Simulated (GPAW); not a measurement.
# Collinear magnetic orders of Fe2 Ru3 Fe2 0001 with GPAW

Aim: find out whether Fe2 Ru3 Fe2 0001 carries moments, and which collinear order costs least.

Calculated with GPAW 26.7.0; PBE; plane waves with GPAW's PAW setups, scalar-relativistic.

**1. The structure**

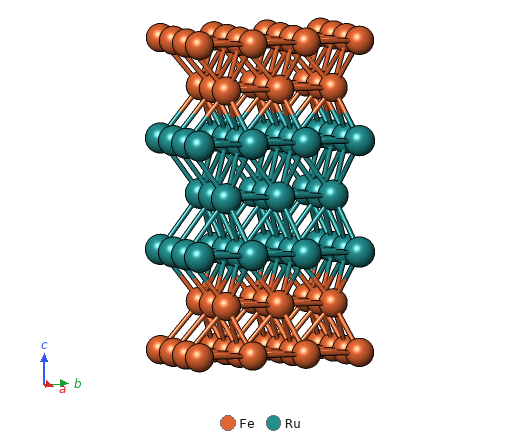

The cell as given, from the side, with the c axis up (iron orange, ruthenium teal). 3×3×1 cells are drawn. Some periodic images of atoms are drawn too.

The cell holds 7 atoms: 4 Fe and 3 Ru. Cell: a = 2.706 Å, b = 2.706 Å, c = 24.016 Å, α = 90.0°, β = 90.0°, γ = 120.0°. ideal sites on the substrate's mesh, layer spacings from atomic volumes, unrelaxed, 12 A of vacuum. Vacuum lies along c.

**2. Order 1, typed as ferro ++++**

The parallel start comes first: it fits the smallest cell, keeps the most symmetry and shows whether parallel moments form.

Contents of order1.py:

```python
import json
import numpy as np
from ase import Atoms
from ase.parallel import paropen, parprint
from gpaw import GPAW

atoms = Atoms(['Fe', 'Fe', 'Ru', 'Ru', 'Ru', 'Fe', 'Fe'],
    cell=[[2.706, 0.0, 0.0],
         [-1.353, 2.343465, 0.0],
         [0.0, 0.0, 24.016244]],
    scaled_positions=[[0.0, 0.0, 0.249831],
         [0.333333, 0.666667, 0.327311],
         [0.0, 0.0, 0.410701],
         [0.333333, 0.666667, 0.5],
         [0.0, 0.0, 0.589299],
         [0.333333, 0.666667, 0.672689],
         [0.0, 0.0, 0.750169]],
    pbc=True,
    magmoms=[2.6, 2.6, 0.0, 0.0, 0.0, 2.6, 2.6])
atoms.calc = GPAW(mode={'name': 'pw', 'ecut': 450},
    xc='PBE',
    kpts={'size': (20, 20, 1), 'gamma': True},
    occupations={'name': 'fermi-dirac', 'width': 0.05},
    convergence={'density': 1e-05, 'energy': 1e-05},
    maxiter=200,
    mixer={'name': 'pulay', 'beta': 0.03, 'nmaxold': 8, 'weight': 100},
    symmetry={'tolerance': 1e-4},
    txt='order1.txt')
e = atoms.get_potential_energy(force_consistent=True)
res = {'free_energy': e, 'energy_sigma0': atoms.get_potential_energy(), 'fermi_energy': atoms.calc.get_fermi_level()}
res['moments'] = atoms.get_magnetic_moments().tolist()
res['total'] = atoms.get_magnetic_moment()
parprint('site moments (muB):', np.round(res['moments'], 3))
parprint(f"total moment: {res['total']:.3f} muB")
parprint(f'free energy: {e:.6f} eV')
atoms.calc.write('order1.gpw')
with paropen('results.json', 'w') as f:
    json.dump(res, f)
```

Run with:

```
$ OMP_NUM_THREADS=1 mpirun -n 4 gpaw python order1.py > order1.log
```

Numbers of over 12 decimals in the logs are rounded to 6 here.

What it wrote:

```text
site moments (muB): [ 2.759  2.309 -0.06  -0.074 -0.06   2.309  2.759]
total moment: 10.171 muB
free energy: -61.531755 eV

--- order1.txt ---
Input parameters:
  mode=PW(ecut=450),
  convergence={'density': 1e-05, 'energy': 1e-05},
  kpts=MonkhorstPack(size=(20, 20, 1), gamma=True),
  maxiter=200,
  mixer=Pulay(name='pulay', nmaxold=8, beta=0.03, weight=100, sigma=0.015, g_ss=None),
  occupations=Occupations(name='fermi-dirac', width=0.05),
  symmetry=Symmetry(tolerance=0.0001),
  xc=XC(name='PBE')

Diagonalizing LCAO Hamiltonian
Converting LCAO to pw mode

       Fe

        Fe

       Ru

        Ru

       Ru
        Fe

       Fe

Atoms  # Å, Bohr magnetons
|   | symbol |         x |        y |         z |    initial magnetic moments |
|---|--------|-----------|----------|-----------|-----------------------------|
| 0 |     Fe |  0.000000 | 0.000000 |  6.000002 | ( 0.0000,  0.0000,  2.6000) |
| 1 |     Fe | -0.000001 | 1.562311 |  7.860781 | ( 0.0000,  0.0000,  2.6000) |
| 2 |     Ru |  0.000000 | 0.000000 |  9.863495 | ( 0.0000,  0.0000,  0.0000) |
| 3 |     Ru | -0.000001 | 1.562311 | 12.008122 | ( 0.0000,  0.0000,  0.0000) |
| 4 |     Ru |  0.000000 | 0.000000 | 14.152749 | ( 0.0000,  0.0000,  0.0000) |
| 5 |     Fe | -0.000001 | 1.562311 | 16.155463 | ( 0.0000,  0.0000,  2.6000) |
| 6 |     Fe |  0.000000 | 0.000000 | 18.016242 | ( 0.0000,  0.0000,  2.6000) |

Unit cell  # Å
| periodic |         x |        y |         z |   lengths |     angles |
|----------|-----------|----------|-----------|-----------|------------|
|      yes |  2.706000 | 0.000000 |  0.000000 |  2.706000 |  90.000000 |
|      yes | -1.353000 | 2.343465 |  0.000000 |  2.706000 |  90.000000 |
|      yes |  0.000000 | 0.000000 | 24.016244 | 24.016244 | 119.999997 |

Number of symmetries: 12

BZ-sampling:
  Number of BZ points: 400
  Number of IBZ points: 44

  Monkhorst-Pack size: [20, 20, 1]
  Monkhorst-Pack shift: [0.025, 0.025, 0.0]

K-points  # in reciprocal-cell coordinates
|     |                                coordinates |     weight |
|-----|--------------------------------------------|------------|
|   0 | ( -0.00000000,  -0.00000000,   0.00000000) | 0.00250000 |
|   1 | (  0.05000000,  -0.00000000,   0.00000000) | 0.01500000 |
|   2 | (  0.10000000,  -0.05000000,   0.00000000) | 0.01500000 |
|   3 | (  0.10000000,  -0.00000000,   0.00000000) | 0.01500000 |
|   4 | (  0.15000000,  -0.05000000,   0.00000000) | 0.03000000 |
|   5 | (  0.15000000,  -0.00000000,   0.00000000) | 0.01500000 |
|   6 | (  0.20000000,  -0.10000000,   0.00000000) | 0.01500000 |
|   7 | (  0.20000000,  -0.05000000,   0.00000000) | 0.03000000 |
|   8 | (  0.20000000,  -0.00000000,   0.00000000) | 0.01500000 |
|   9 | (  0.25000000,  -0.10000000,   0.00000000) | 0.03000000 |
| ... |                                            |            |
|  43 | (  0.50000000,   0.50000000,   0.00000000) | 0.00750000 |

Plane wave coefficients: 3327
Cutoff: 450.000000 eV

Spin-components: 2 (collinear spins)
Bands:           59
Projectors:      42
Spin-degeneracy: 1
Datatype:        complex128

Parallelization:
  kpt:    4
  domain: 1
  band:   1

Density:
  Valence electrons: 80.0
  Components: 2
  Grid points: [ 14  14 120]
  Charge: 0.0  # |e|

Potential:
  Grid points: [ 14  14 120]

species:
  Fe:
    name:    Iron
    Z:       26.0
    valence: 8
    core:    18
    charge:  0.0  # [|e|]
    compensation charges:
      type: gauss
      rc: 0.33  # [Å]
      lmax: 2
    cutoffs:
      filter: 2.06  # [Å]
      core: 2.67  # [Å]
    projectors
    | kind |    occ | energy [eV] | rcut [Å] |
    |------|--------|-------------|----------|
    |   4s |  2.000 |      -5.291 |    1.164 |
    |   4p |  0.000 |      -1.326 |    1.058 |
    |   3d |  6.000 |      -7.505 |    1.058 |
    |    s |        |      21.920 |    1.164 |
    |    p |        |      25.885 |    1.058 |
    |    d |        |      19.706 |    1.058 |

    Using partial waves for Fe as LCAO basis

  Ru:
    name:    Ruthenium
    Z:       44.0
    valence: 16
    core:    28
    charge:  0.0  # [|e|]
    compensation charges:
      type: gauss
      rc: 0.39  # [Å]
      lmax: 2
    cutoffs:
      filter: 2.16  # [Å]
      core: 1.30  # [Å]
    projectors
    | kind |    occ | energy [eV] | rcut [Å] |
    |------|--------|-------------|----------|
    |   4s |  2.000 |     -76.316 |    1.281 |
    |   5s |  1.000 |      -4.236 |    1.281 |
    |   4p |  6.000 |     -46.423 |    1.286 |
    |   5p |  0.000 |      -0.913 |    1.286 |
    |   4d |  7.000 |      -5.203 |    1.254 |
    |    d |        |      22.008 |    1.254 |

    Using partial waves for Ru as LCAO basis

Reference energy: -508213.193348  # eV

eigensolver:
  PPCG
  Converge bands: occupied
  niter=2

density mixing:
  Pulay-Mixer
  Linear mixing parameters: 0.03
  Old densities: 8
  Fourier metric: weight=100, sigma=0.015

occupation numbers:
  Fermi-Dirac:
    width: 0.0500  # eV

poisson solver:
  ecut: 3600.000000  # eV

xc functional:
  name: PBE with 2 nearest neighbor stencil

convergence criteria:
- Maximum integral of absolute [dens]ity change: 1e-05 electrons / valence electron
- Maximum [total energy] change in last 3 cyles: 1e-05 eV / valence electron
- Maximum integral of absolute [eigenst]ate change: 4e-08 eV^2 / valence electron
maximum number of iterations: 200

SCF iterations
|iter     |      energy | eigst |  dens |  magmom |
|---------|-------------|-------|-------|---------|
|iter:   1|       0s |  -73.010901 | +0.28 |       | +10.4165|
|iter:   2|       6s |  -83.306066 | -0.42 | -0.64 | +10.2904|
|iter:   3|      12s |  -64.278692 | -1.04 | -0.58 | +10.2601|
|iter:   4|      18s |  -63.519134 | -2.29 | -0.96 | +10.2090|
|iter:   5|      25s |  -62.327990 | -1.74 | -1.03 | +10.1089|
|iter:   6|      31s |  -61.551875 | -1.70 | -1.13 |  +9.9982|
|iter:   7|      37s |  -61.367636 | -1.81 | -1.31 |  +9.9222|
|iter:   8|      43s |  -61.416587 | -1.91 | -1.41 |  +9.9870|
|iter:   9|      49s |  -61.352461 | -2.46 | -1.43 |  +9.9457|
|iter:  10|      55s |  -61.342733 | -3.18 | -1.59 |  +9.9399|
[... 23 iterations left out ...]
|iter:  34|     191s |  -61.492198c| -7.66c| -4.24 | +10.1683|
|iter:  35|     194s |  -61.492200c| -7.92c| -4.33 | +10.1686|
|iter:  36|     197s |  -61.492202c| -8.33c| -4.36 | +10.1687|
|iter:  37|     200s |  -61.492201c| -7.74c| -4.37 | +10.1690|
|iter:  38|     203s |  -61.492201c| -7.67c| -4.49 | +10.1695|
|iter:  39|     205s |  -61.492201c| -8.03c| -4.66 | +10.1695|
|iter:  40|     208s |  -61.492204c| -8.02c| -4.69 | +10.1699|
|iter:  41|     211s |  -61.492205c| -8.28c| -4.78 | +10.1701|
|iter:  42|     214s |  -61.492206c| -8.12c| -4.82 | +10.1705|
|iter:  43|     217s |  -61.492207c| -8.44c| -5.00c| +10.1707|

Converged in 43 steps
Energy contributions relative to reference atoms: (reference = -508213.193348)

Energy contributions:
  Kinetic:          31.459769
  Coulomb:         -35.887352
  Zero:             -0.028985
  External:          0.000000
  Xc:              -56.996092
  Entropy:          -0.079095
  Spinorbit:         0.000000
  ----------------------------
  Free energy:     -61.531755
  Extrapolated:    -61.492207

dipole moment: (-23.420635, -23.553384, -0.000480)  # |e|*Ang

Total magnetic moment: (0.000000, 0.000000, 10.170740)

Local magnetic moments
|        x |        y |         z |
|----------|----------|-----------|
| 0.000000 | 0.000000 |  2.759307 |  # Fe   0
| 0.000000 | 0.000000 |  2.308767 |  # Fe   1
| 0.000000 | 0.000000 | -0.059737 |  # Ru   2
| 0.000000 | 0.000000 | -0.074029 |  # Ru   3
| 0.000000 | 0.000000 | -0.059737 |  # Ru   4
| 0.000000 | 0.000000 |  2.308767 |  # Fe   5
| 0.000000 | 0.000000 |  2.759307 |  # Fe   6

Fermi level: 4.950
Eigenvalues  # (at kpt = [-0.000, -0.000, 0.000])
| band index |      eig [eV] | occ [0-1] |      eig [eV] | occ [0-1] |
|------------|---------------|-----------|---------------|-----------|
|          0 |       -68.072 |     1.000 |       -68.124 |     1.000 |
|        ... |               |           |               |           |
|         36 |         2.914 |     1.000 |         4.853 |     0.876 |
|         37 |         2.933 |     1.000 |         4.876 |     0.817 |
|         38 |         3.157 |     1.000 |         4.876 |     0.817 |
|         39 |         3.158 |     1.000 |         5.175 |     0.011 |
|         40 |         3.294 |     1.000 |         5.331 |     0.000 |
|         41 |         3.294 |     1.000 |         5.360 |     0.000 |
|         42 |         3.988 |     1.000 |         5.360 |     0.000 |
|         43 |         3.988 |     1.000 |         5.728 |     0.000 |
|         44 |         4.015 |     1.000 |         5.814 |     0.000 |
|         45 |         4.204 |     1.000 |         5.814 |     0.000 |
|         46 |         4.204 |     1.000 |         6.242 |     0.000 |
|         47 |         4.734 |     0.987 |         6.376 |     0.000 |
|         48 |         4.734 |     0.987 |         6.376 |     0.000 |
|         49 |         5.307 |     0.001 |         6.435 |     0.000 |
|         50 |         5.598 |     0.000 |         6.435 |     0.000 |
|         51 |         5.598 |     0.000 |         6.702 |     0.000 |
|        ... |               |           |               |           |
|         58 |        13.549 |     0.000 |        13.977 |     0.000 |

No gap
No difference between direct/indirect transitions
```

Run time: 3.8 min. Hardware: 4 MPI ranks of Arm Neoverse V2, shared host; peak memory 1.1 GiB.

Spin moment in the augmentation sphere by atom:

| atom | spin moment in the augmentation sphere (μB) |
| --- | --- |
| Fe1 | 2.76 |
| Fe2 | 2.31 |
| Ru3 | -0.06 |
| Ru4 | -0.07 |
| Ru5 | -0.06 |
| Fe6 | 2.31 |
| Fe7 | 2.76 |

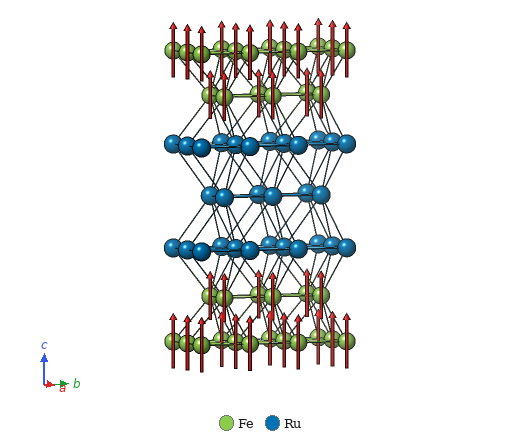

Spin moment in the augmentation sphere as arrows, the longest 2.76 μB. Up and down stand for the sign. Arrows give size and sign along the axis of quantisation, drawn up and down the page. 2×3×1 cells are drawn. Some periodic images of atoms are drawn too.

Read from the output:

```yaml
magnetization: 10.17 μB
final_state: ferromagnetic
```

After 43 cycles the largest moment stands at 2.76 μB.

**3. Order 2, typed as antiferro ++--**

Reversing part of the moments tests the sign of the couplings between them.

order2.py is the script of step 2 with these lines changed:

```diff
@@ -18,3 +18,3 @@
     pbc=True,
-    magmoms=[2.6, 2.6, 0.0, 0.0, 0.0, 2.6, 2.6])
+    magmoms=[2.6, 2.6, 0.0, 0.0, 0.0, -2.6, -2.6])
 atoms.calc = GPAW(mode={'name': 'pw', 'ecut': 450},
@@ -27,3 +27,3 @@
     symmetry={'tolerance': 1e-4},
-    txt='order1.txt')
+    txt='order2.txt')
 e = atoms.get_potential_energy(force_consistent=True)
@@ -35,3 +35,3 @@
 parprint(f'free energy: {e:.6f} eV')
-atoms.calc.write('order1.gpw')
+atoms.calc.write('order2.gpw')
 with paropen('results.json', 'w') as f:
```

Run with:

```
$ OMP_NUM_THREADS=1 mpirun -n 4 gpaw python order2.py > order2.log
```

What it wrote:

```text
site moments (muB): [ 2.742  2.221 -0.121  0.     0.121 -2.221 -2.742]
total moment: -0.000 muB
free energy: -61.517568 eV

--- order2.txt ---
Input parameters:
  mode=PW(ecut=450),
  convergence={'density': 1e-05, 'energy': 1e-05},
  kpts=MonkhorstPack(size=(20, 20, 1), gamma=True),
  maxiter=200,
  mixer=Pulay(name='pulay', nmaxold=8, beta=0.03, weight=100, sigma=0.015, g_ss=None),
  occupations=Occupations(name='fermi-dirac', width=0.05),
  symmetry=Symmetry(tolerance=0.0001),
  xc=XC(name='PBE')

Diagonalizing LCAO Hamiltonian
Converting LCAO to pw mode

       Fe

        Fe

       Ru

        Ru

       Ru
        Fe

       Fe

Atoms  # Å, Bohr magnetons
|   | symbol |         x |        y |         z |    initial magnetic moments |
|---|--------|-----------|----------|-----------|-----------------------------|
| 0 |     Fe |  0.000000 | 0.000000 |  6.000002 | ( 0.0000,  0.0000,  2.6000) |
| 1 |     Fe | -0.000001 | 1.562311 |  7.860781 | ( 0.0000,  0.0000,  2.6000) |
| 2 |     Ru |  0.000000 | 0.000000 |  9.863495 | ( 0.0000,  0.0000,  0.0000) |
| 3 |     Ru | -0.000001 | 1.562311 | 12.008122 | ( 0.0000,  0.0000,  0.0000) |
| 4 |     Ru |  0.000000 | 0.000000 | 14.152749 | ( 0.0000,  0.0000,  0.0000) |
| 5 |     Fe | -0.000001 | 1.562311 | 16.155463 | ( 0.0000,  0.0000, -2.6000) |
| 6 |     Fe |  0.000000 | 0.000000 | 18.016242 | ( 0.0000,  0.0000, -2.6000) |

Unit cell  # Å
| periodic |         x |        y |         z |   lengths |     angles |
|----------|-----------|----------|-----------|-----------|------------|
|      yes |  2.706000 | 0.000000 |  0.000000 |  2.706000 |  90.000000 |
|      yes | -1.353000 | 2.343465 |  0.000000 |  2.706000 |  90.000000 |
|      yes |  0.000000 | 0.000000 | 24.016244 | 24.016244 | 119.999997 |

Number of symmetries: 6

BZ-sampling:
  Number of BZ points: 400
  Number of IBZ points: 44

  Monkhorst-Pack size: [20, 20, 1]
  Monkhorst-Pack shift: [0.025, 0.025, 0.0]

Plane wave coefficients: 3327
Cutoff: 450.000000 eV

Spin-components: 2 (collinear spins)
Bands:           52
Projectors:      42
Spin-degeneracy: 1
Datatype:        complex128

Parallelization:
  kpt:    4
  domain: 1
  band:   1

Density:
  Valence electrons: 80.0
  Components: 2
  Grid points: [ 14  14 120]
  Charge: 0.0  # |e|

Potential:
  Grid points: [ 14  14 120]

[... setups left out ...]
Reference energy: -508213.193348  # eV

eigensolver:
  PPCG
  Converge bands: occupied
  niter=2

density mixing:
  Pulay-Mixer
  Linear mixing parameters: 0.03
  Old densities: 8
  Fourier metric: weight=100, sigma=0.015

occupation numbers:
  Fermi-Dirac:
    width: 0.0500  # eV

poisson solver:
  ecut: 3600.000000  # eV

xc functional:
  name: PBE with 2 nearest neighbor stencil

convergence criteria:
- Maximum integral of absolute [dens]ity change: 1e-05 electrons / valence electron
- Maximum [total energy] change in last 3 cyles: 1e-05 eV / valence electron
- Maximum integral of absolute [eigenst]ate change: 4e-08 eV^2 / valence electron
maximum number of iterations: 200

SCF iterations
|iter     |      energy | eigst |  dens |  magmom |
|---------|-------------|-------|-------|---------|
|iter:   1|       0s |  -72.996930 | +0.32 |       |  +0.0000|
|iter:   2|       5s |  -82.970716 | +0.22 | -0.64 |  -0.0000|
|iter:   3|      10s |  -64.233938 | -0.55 | -0.59 |  -0.0000|
|iter:   4|      16s |  -63.546256 | -1.73 | -0.97 |  -0.0000|
|iter:   5|      21s |  -62.260820 | -1.37 | -1.02 |  +0.0000|
|iter:   6|      26s |  -61.449825 | -0.97 | -1.15 |  -0.0000|
|iter:   7|      32s |  -61.377268 | -2.01 | -1.33 |  +0.0001|
|iter:   8|      37s |  -61.377018 | -1.80 | -1.35 |  -0.0009|
|iter:   9|      42s |  -61.385641 | -2.73 | -1.47 |  +0.0003|
|iter:  10|      47s |  -61.400541 | -1.43 | -1.49 |  +0.0000|
[... 42 iterations left out ...]
|iter:  53|     251s |  -61.475732c| -8.51c| -4.55 |  -0.0000|
|iter:  54|     253s |  -61.475733c| -8.47c| -4.56 |  -0.0000|
|iter:  55|     256s |  -61.475735c| -8.06c| -4.61 |  -0.0000|
|iter:  56|     258s |  -61.475735c| -8.16c| -4.72 |  -0.0000|
|iter:  57|     261s |  -61.475738c| -7.98c| -4.78 |  -0.0000|
|iter:  58|     263s |  -61.475738c| -8.33c| -4.90 |  -0.0000|
|iter:  59|     266s |  -61.475738c| -8.73c| -4.93 |  -0.0000|
|iter:  60|     268s |  -61.475739c| -8.80c| -4.93 |  -0.0000|
|iter:  61|     271s |  -61.475739c| -8.62c| -4.97 |  -0.0000|
|iter:  62|     273s |  -61.475740c| -8.61c| -5.07c|  -0.0000|

Converged in 62 steps
Energy contributions relative to reference atoms: (reference = -508213.193348)

Energy contributions:
  Kinetic:          29.703147
  Coulomb:         -34.509763
  Zero:             -0.019657
  External:          0.000000
  Xc:              -56.607638
  Entropy:          -0.083657
  Spinorbit:         0.000000
  ----------------------------
  Free energy:     -61.517568
  Extrapolated:    -61.475740

dipole moment: (-23.416455, -23.559976, -0.000481)  # |e|*Ang

Total magnetic moment: (0.000000, 0.000000, -0.000014)

Local magnetic moments
|        x |        y |         z |
|----------|----------|-----------|
| 0.000000 | 0.000000 |  2.742167 |  # Fe   0
| 0.000000 | 0.000000 |  2.220955 |  # Fe   1
| 0.000000 | 0.000000 | -0.121191 |  # Ru   2
| 0.000000 | 0.000000 |  0.000001 |  # Ru   3
| 0.000000 | 0.000000 |  0.121189 |  # Ru   4
| 0.000000 | 0.000000 | -2.220968 |  # Fe   5
| 0.000000 | 0.000000 | -2.742168 |  # Fe   6

Fermi level: 4.944
Eigenvalues  # (at kpt = [-0.000, -0.000, 0.000])
| band index |      eig [eV] | occ [0-1] |      eig [eV] | occ [0-1] |
|------------|---------------|-----------|---------------|-----------|
|          0 |       -68.128 |     1.000 |       -68.128 |     1.000 |
|        ... |               |           |               |           |
|         36 |         3.898 |     1.000 |         3.898 |     1.000 |
|         37 |         4.237 |     1.000 |         4.237 |     1.000 |
|         38 |         4.237 |     1.000 |         4.237 |     1.000 |
|         39 |         4.649 |     0.997 |         4.649 |     0.997 |
|         40 |         4.656 |     0.997 |         4.656 |     0.997 |
|         41 |         4.656 |     0.997 |         4.656 |     0.997 |
|         42 |         4.833 |     0.902 |         4.833 |     0.902 |
|         43 |         4.833 |     0.902 |         4.833 |     0.902 |
|         44 |         5.198 |     0.006 |         5.198 |     0.006 |
|         45 |         5.435 |     0.000 |         5.435 |     0.000 |
|         46 |         5.435 |     0.000 |         5.435 |     0.000 |
|         47 |         5.560 |     0.000 |         5.560 |     0.000 |
|         48 |         5.954 |     0.000 |         5.954 |     0.000 |
|         49 |         5.955 |     0.000 |         5.955 |     0.000 |
|         50 |         6.148 |     0.000 |         6.148 |     0.000 |
|         51 |         6.381 |     0.000 |         6.381 |     0.000 |

No gap
No difference between direct/indirect transitions
```

Elapsed: 4.8 min, on 4 MPI ranks; peak memory 1.1 GiB; 19 min of CPU time.

Spin moment in the augmentation sphere by atom:

| atom | spin moment in the augmentation sphere (μB) |
| --- | --- |
| Fe1 | 2.74 |
| Fe2 | 2.22 |
| Ru3 | -0.12 |
| Ru4 | 0.00 |
| Ru5 | 0.12 |
| Fe6 | -2.22 |
| Fe7 | -2.74 |

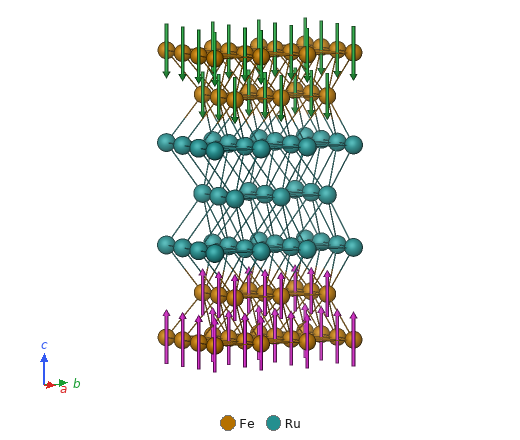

Spin moment in the augmentation sphere as arrows, the longest 2.74 μB. Up and down stand for the sign. Arrows give size and sign along the axis of quantisation, drawn up and down the page. The two directions have two colours. 3×3×1 cells are drawn. Some periodic images of atoms are drawn too.

Numbers from this step:

```
magnetization : 0 μB
final state   : antiferromagnetic
```

It lies 3.55 meV a seeded atom over the first start, and its largest moment is 2.74 μB against 2.76 μB.

**4. Energies of the orders**

These are free energies at a smearing of 0.05 eV, so its entropy term is in the differences. They are divided by the number of seeded atoms, so that cells of unlike size compare.

Orders:

| start | final state | typed order kept | energy over the lowest (meV a seeded atom) | largest site moment (μB) | net moment (μB a primitive cell) | mesh matched | CPU time (s) |
| --- | --- | --- | --- | --- | --- | --- | --- |
| ferro ++++ | ferromagnetic | yes | 0 | 2.759 | 10.17 | yes | 916.5 |
| antiferro ++-- | antiferromagnetic | yes | 3.547 | 2.742 | 0 | yes | 1140 |

**5. Results**

```yaml
lowest_state_found: ferromagnetic (typed ferro ++++)
largest_site_moment: 2.76 μB
next_state: antiferromagnetic, 3.55 meV a seeded atom higher
```

What this shows: The lowest state found is ferromagnetic, reached from the start ferro ++++, with moments up to 2.76 μB. The two lowest states lie so close that the mesh, the functional or spin–orbit coupling could swap them. This is the lowest of 2 finished starts, no proof of the ground state.

[Logs and program files are shortened in this print: banners, set-up blocks, solver, clock and traceback lines can be left out without a mark of their own.]

[Logs are printed without paths, hosts, clocks, repeated set-up lines and the standing remarks that a program may print on its own settings, such as how far it seeks lower states.]

[Hosts, paths, dates, database ids (printed as entryN), source tags and the programs' standing remarks are cut or masked in the printed files.]

[Where a cell is said to come from a database of computed structures, the database is the Materials Project.]
